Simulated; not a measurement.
## Run report: AcC, single-point calculation (part 1 of 2)

The run: single-point calculation of AcC (slab, 8 atoms in the cell). Method and program: DFT PBE, scalar-relativistic, plane waves, PAW, no spin polarisation.

It belongs to a series of runs on one base structure; here: vacuum: 10. Figures and captions count atoms from 1; the log counts them from 0 in places.

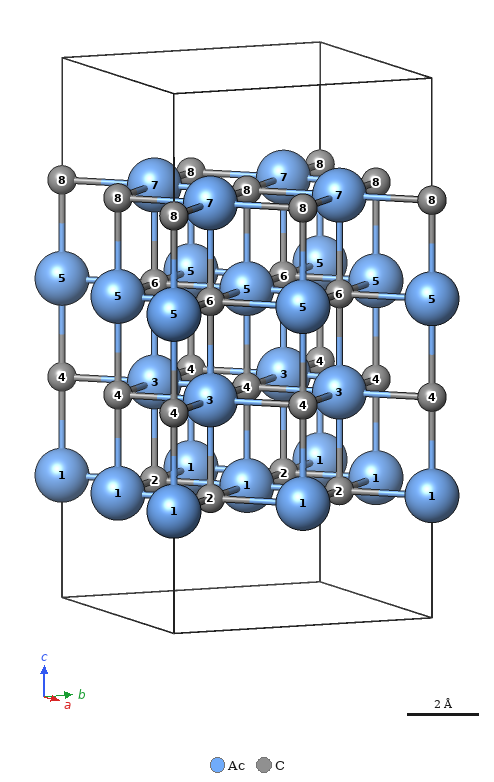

*The input geometry (ball-and-stick view of the 2 × 2 repeat of the cell, with the vacuum cut short, seen slightly off an axis; atoms are numbered from 1 in the order of the input).*

Near neighbours in the crystal (not all of them lie inside the picture): Ac has 5 C at 2.82 Å; C has 5 Ac at 2.82 Å; Ac has 6 C at 2.82 Å; C has 6 Ac at 2.82 Å.

Input file
```yaml
crystal:
  lattice:
    - [3.9874582609, 0.0, 0.0]
    - [0.0, 3.9874582609, 0.0]
    - [0.0, 0.0, 18.458676328]
  atoms:
    - { symbol: Ac, position: [0.0, 0.0, 0.2708753277] }
    - { symbol: C, position: [0.5, 0.5, 0.2708753277] }
    - { symbol: Ac, position: [0.5, 0.5, 0.4236251092] }
    - { symbol: C, position: [0.0, 0.0, 0.4236251092] }
    - { symbol: Ac, position: [0.0, 0.0, 0.5763748908] }
    - { symbol: C, position: [0.5, 0.5, 0.5763748908] }
    - { symbol: Ac, position: [0.5, 0.5, 0.7291246723] }
    - { symbol: C, position: [0.0, 0.0, 0.7291246723] }
basis:
  ecutwfc: 600
  ecutrho_ratio: 5
kpoints:
  mp_grid: { grid: [9, 9, 1] }
hamiltonian:
  xc: pbe
scf:
  occupations: { method: gaussian, width: 0.1 }
output:
  forces: true
  stress: true
  eigenvalues: true
  write_density: true
  write_potential: true
  elf: true
  volumetric_format: npy
efield:
  axis: 3
  dipole_correction: true
  ramp_width: 0.04
```

Command:
```bash
dft run input.yaml --threads 2 --pin off --max-ram 4096MiB --backend cpu --events-out ev --progress --plain --runs-dir out
```

Log
```
Engine: dft, aarch64-unknown-linux-gnu
Pseudopotentials: kind: paw
Pseudopotential: Ac, paw, valence charge 21, recommended cutoff 590 eV (normal), Ac.paw
Pseudopotential: C, paw, valence charge 4, recommended cutoff 420 eV (normal), C.paw
Functional definition: PBE
  parameter kappa = 0.804
  parameter beta = 0.06672455060314922
  exchange = pbe_x(kappa = kappa, mu = beta*pi^2/3)
  correlation = pbe_c(beta = beta)
Crystal: 8 atoms, lattice volume = 293.490 Å³
Basis set: ecut = 600 eV, 9697 PW (Γ), exchange–correlation on 72×72×360 points (8 copies of the dense FFT grid, shifted against one another)
Bands: 60, of which v1, the nominal top of the filled ones, is band 50 counted from 1 (49 counted from 0)
Symmetry: 8 space group operations
k-points: 15 of 81
Non-local potential: Ac, projectors of the file, l = 0: 3, l = 1: 3, l = 2: 3, l = 3: 3
Non-local potential: C, projectors of the file, l = 0: 2, l = 1: 2, l = 2: 1
PAW form: soft (Blöchl's): semilocal exchange-correlation on the pseudo side does not see the compensation charge
PAW one-centre angular grid: Ac, 590 points (default); XC on 64 Gauss nodes
PAW one-centre angular grid: C, 110 points (default); XC on 64 Gauss nodes
Initial density: superposition of atomic densities (neutral atoms: chi_scale 0, normalization atom)
Initial wavefunctions: pseudopotential atomic-orbital guess
Functional: x = pbe(κ = 0.804, μ = 0.2195149727645171), c = pbe(β = 0.06672455060314922)
SCF iter   1: F=—  HF=-65144.771229 eV  |F-HF|=—  |Δ(HF+E_count)|=         —  Δρ=7.46e-2  dr2=5.32e1  ethr=3.10e-3  p=0.000 e·Å  D=2.47e-14 V/Å  ΔV_dip=-0.00 eV  dr2_dipole=1.02e-6  V_vac-E_F(+/−)=9.00/9.00 eV  ⟨swp⟩=7.4  Hψ=3586  notcnv=0  defer=11
efield: sawtooth ramp at fractional position 0.9800 (placed from the atoms, in the widest stretch of the axis that holds none; the zero of the levels goes with the place), width 0.0400; the density the first Hamiltonian is built on has a dipole p = 0.000 e·Å; the dipole correction subtracts the counter field D = 2.47e-14 V/Å, which shifts the + side's vacuum level by -0.00 eV against the − side's; the planar-averaged density in the ramp window peaks in size at 1.1e-3 e/Å³
preconditioner: auto → LDOS  [metal: Δε(μ)=0.022 eV  Ē_g=10.890 eV  σ=0.100 eV  W_gap=0.12  n_scr=60 (ndim 8)  ℏωp=15.6 eV  f_vac=0.310  D(μ)=16.44/eV (n_scr^D=150)  β→1.0]
SCF iter   2: F=—  HF=-65137.843353 eV  |F-HF|=—  |Δ(HF+E_count)|=    6.93e0  Δρ=5.09e-2  dr2=1.09e1  ethr=3.10e-3  p=-0.000 e·Å  D=-9.53e-6 V/Å  ΔV_dip=0.00 eV  dr2_dipole=4.75e-4  V_vac-E_F(+/−)=4.82/4.82 eV  ⟨swp⟩=4.4  Hψ=1780  notcnv=0  defer=46
SCF iter   3: F=—  HF=-65136.746180 eV  |F-HF|=—  |Δ(HF+E_count)|=    1.10e0  Δρ=1.54e-2  dr2=1.35e0  ethr=3.10e-3  p=-0.000 e·Å  D=-6.37e-6 V/Å  ΔV_dip=0.00 eV  dr2_dipole=7.61e-6  V_vac-E_F(+/−)=3.41/3.41 eV  ⟨swp⟩=4.1  Hψ=1532  notcnv=0  defer=45
SCF iter   4: F=—  HF=-65136.577759 eV  |F-HF|=—  |Δ(HF+E_count)|=   1.68e-1  Δρ=7.29e-3  dr2=3.79e-1  ethr=1.35e-3  p=-0.000 e·Å  D=-3.94e-5 V/Å  ΔV_dip=0.00 eV  dr2_dipole=2.62e-7  V_vac-E_F(+/−)=3.24/3.24 eV  ⟨swp⟩=4.3  Hψ=1364  notcnv=0  defer=44
SCF iter   5: F=—  HF=-65136.536978 eV  |F-HF|=—  |Δ(HF+E_count)|=   4.08e-2  Δρ=2.98e-3  dr2=2.78e-2  ethr=3.79e-4  p=0.000 e·Å  D=1.02e-7 V/Å  ΔV_dip=-0.00 eV  dr2_dipole=3.66e-8  V_vac-E_F(+/−)=3.27/3.27 eV  ⟨swp⟩=2.9  Hψ=1419  notcnv=0  defer=45
SCF iter   6: F=—  HF=-65136.531418 eV  |F-HF|=—  |Δ(HF+E_count)|=   5.56e-3  Δρ=1.02e-3  dr2=3.95e-3  ethr=2.78e-5  p=-0.000 e·Å  D=-1.21e-5 V/Å  ΔV_dip=0.00 eV  dr2_dipole=3.31e-8  V_vac-E_F(+/−)=3.30/3.30 eV  ⟨swp⟩=2.0  Hψ=1643  notcnv=0  defer=45
SCF iter   7: F=—  HF=-65136.530741 eV  |F-HF|=—  |Δ(HF+E_count)|=   6.77e-4  Δρ=1.73e-4  dr2=9.00e-5  ethr=3.95e-6  p=-0.000 e·Å  D=-3.51e-6 V/Å  ΔV_dip=0.00 eV  dr2_dipole=1.21e-10  V_vac-E_F(+/−)=3.34/3.34 eV  ⟨swp⟩=2.0  Hψ=1586  notcnv=0  defer=45
SCF iter   8: F=—  HF=-65136.530968 eV  |F-HF|=—  |Δ(HF+E_count)|=   2.27e-4  Δρ=4.56e-5  dr2=1.03e-5  ethr=9.00e-8  p=-0.000 e·Å  D=-8.78e-7 V/Å  ΔV_dip=0.00 eV  dr2_dipole=6.03e-11  V_vac-E_F(+/−)=3.34/3.34 eV  ⟨swp⟩=2.4  Hψ=1408  notcnv=0  defer=45
SCF iter   9: F=—  HF=-65136.530973 eV  |F-HF|=—  |Δ(HF+E_count)|=   4.35e-6  Δρ=1.02e-5  dr2=5.01e-7  ethr=1.03e-8  p=-0.000 e·Å  D=-9.43e-8 V/Å  ΔV_dip=0.00 eV  dr2_dipole=3.70e-12  V_vac-E_F(+/−)=3.34/3.34 eV  ⟨swp⟩=2.0  Hψ=1179  notcnv=0  defer=45
SCF iter  10: F=-65136.530973 eV  HF=-65136.530973 eV  |F-HF|=8.95e-10  |Δ(HF+E_count)|=   9.28e-8  Δρ=3.44e-6  dr2=3.48e-8  ethr=1.00e-10  p=-0.000 e·Å  D=-4.89e-8 V/Å  ΔV_dip=0.00 eV  dr2_dipole=6.07e-13  V_vac-E_F(+/−)=3.34/3.34 eV  ⟨swp⟩=26.1  Hψ=8867  notcnv=0
WARN: efield: at this solve's end the planar-averaged density reaches 3.36e-4 e/Å³ inside the ramp window [0.9258, 0.0742] (bound 1e-5 e/Å³); the window's nearer edge stands 3.63 Å from this solve's nearest atom along the axis. Its work functions, free energy, forces, stress, dipole, levels and responses can be off, and this figure does not tell by how much. The cell may have no vacuum along `efield.axis`. A short vacuum, a low `basis.ecutwfc` or `basis.ecutrho_ratio` and negative occupations (`scf.occupations.method`) can put density there. See the manual's quickstart, § The vacuum guard
SCF 1 converged in 10 iterations: F = -65136.530973 eV  dr2 = 3.48e-8
  greatest PAW one-centre occupation: 0.994 electrons in one spin orbital (limit 2), on the Ac atom at site 6 (counted from 0), in its partial waves of l = 2
```

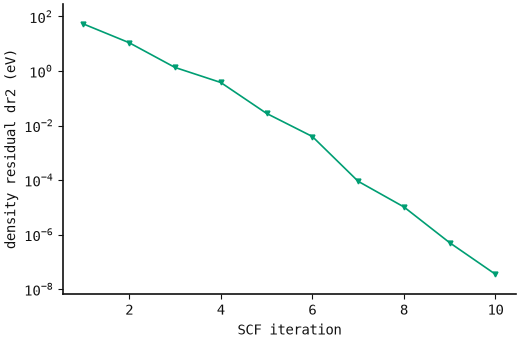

*Convergence of the self-consistent field: density residual dr2 against the SCF iteration.*

The residual falls at every step.

```
WARN: The output density's exchange-correlation potential varies sharply where the density is thin. Do not read a vacuum level from v_tot or v_xc, or from such a field of the output density. On a cell that repeats whose density bears no net charge and no dipole along the vacuum's axis use v_es (v_loc + v_h of the components); under efield.dipole_correction with no amplitude use v_es + v_field, which holds any external_charges[].barrier, or the levels of the report's work_function block, which leave it out; under a non-zero efield.amplitude the vacuum is tilted and has no level; on a cell that repeats and bears such a dipole with no correction it is tilted too, and efield.dipole_correction with no amplitude gives each side of its ramp a level where efield: is served; in a cell that repeats whose density bears a net charge (total_charge, or a fill off its count) it is curved and has none; of a slab under crystal.periodic whose density bears no net charge use v_es, which has a level on each side, short of where the two are joined; of another it falls or rises all the way out and has none; of a slab beside external_charges read slab_vacuum_level instead, which it has where they leave it neutral. The grid or the basis barely resolves most such structure, and the values can differ between equally converged runs; as a rule a tighter scf.convergence.dr2_threshold does not remove it. Where the density itself ripples (under the LDA too) a higher basis.ecutwfc lessens it. The files hold the spikes' plane waves up to the density's cutoff. Files: v_tot_of_output_density and the like, and their columns of v_z.tsv (output.write_potential); v_xc_of_output_density and the like, and their columns of v_comp_z.tsv (output.write_potential_components). Measured: with its Gaussian average of σ = 0.25 Å subtracted twice, the exchange-correlation potential is over 0.1 eV at 7646 of the grid points where the equally averaged density (valence and model cores) is under 1e-3 e/Å³, and 1.48 eV at the most among them, at an averaged density of 3.3e-5 e/Å³. The input density's (outcome.potential() and, of a run that writes arrays, v_tot and v_xc) is over 0.1 eV, so measured, at 7870 points of its own thin density, 1.61 eV at the most. See output.write_potential in the manual, Limitations
SCF converged after 10 iterations
Free energy (F): -65136.530973 eV
Harris-Foulkes:  -65136.530973 eV  (|F-HF|=8.95e-10)
Internal energy: -65136.462187 eV  (E = F + TS)
E sigma→0 (E₀):  -65136.496580 eV
Entropy (-TS):   -0.068786 eV (-8.598 meV/atom)
Fermi energy:    6.812448 eV
Dipole field:    D = 0.000001 V/Å  (p = 0.000001 e·Å, saw-weighted, corrected)
Work function:   Φ+ = 3.3417 eV (in doubt: plateau slope 3.4e-2 eV/Å)   Φ− = 3.3430 eV (in doubt: plateau slope 2.7e-2 eV/Å)
Levels:          The Fermi level and band energies are counted from a zero that moves with the ramp; work functions are not
Vacuum region:   at the solve's end the planar-averaged density reaches 3.36e-4 e/Å³ inside the ramp window [0.9258, 0.0742] (bound 1e-5 e/Å³)
--- Per-component energies (eV) ---
  E_band       = -2927.882187
  E_kinetic    = 1916.565296
  E_local      = -41365.305950  (includes V_loc(G=0)·N_el)
  E_nonlocal   = 2633.188632
  E_hartree    = 18388.677057
  E_xc         = -2658.341595
  E_vxc        = -1120.608486  (∫ρ·V_xc dr)
  E_paw        = -46996.592100  (= ΣΔE_a)
  E_vpaw       = -1769.079833  (= ΣTr[D̂ρ^β])
  E_aug_tail   = 0.002668  (compensation charges beyond the density's cutoff)
  E_efield     = 0.000000  (sawtooth field / dipole correction)
  E_vefield    = 0.000000  (∫n·V_field dr)
  E_ewald      = 2945.343806
  E_smearing   = -0.068786  (= −TS)
  E_closure    = 0.000000  (closes the sum)
  Σ components = -65136.530973   (vs F -65136.530973, Δ=0.00e0)
--- Forces (eV/Å), atoms counted from 1 ---
  atom   1  Ac    -0.00000000     0.00000000    -0.34633294
  atom   2  C     -0.00000000     0.00000000     0.45958003
  atom   3  Ac    -0.00000000     0.00000000    -0.03043657
  atom   4  C      0.00000000     0.00000000    -0.24405078
  atom   5  Ac     0.00000000     0.00000000     0.03043513
  atom   6  C     -0.00000000     0.00000000     0.24405267
  atom   7  Ac     0.00000000     0.00000000     0.34633115
  atom   8  C     -0.00000000     0.00000000    -0.45957972
  max |Σ_I F_I| component: 1.03e-6 eV/Å
--- Stress (GPa, compression-positive) ---
       -3.072462       0.000000       0.000000
        0.000000      -3.072462       0.000000
        0.000000       0.000000      -0.082369
  P = ⅓ Tr σ = -2.0758 GPa (-20.758 kbar)
--- Band table (eV; the first three rows and the last of 15) ---
```

Cost: the PBE single point behind this (8 atoms in its input) needed 34 s (wall time) on 2 threads of Arm Neoverse V2, with a peak memory of 1.2 GiB. The host was shared with other jobs. The program was a development build.
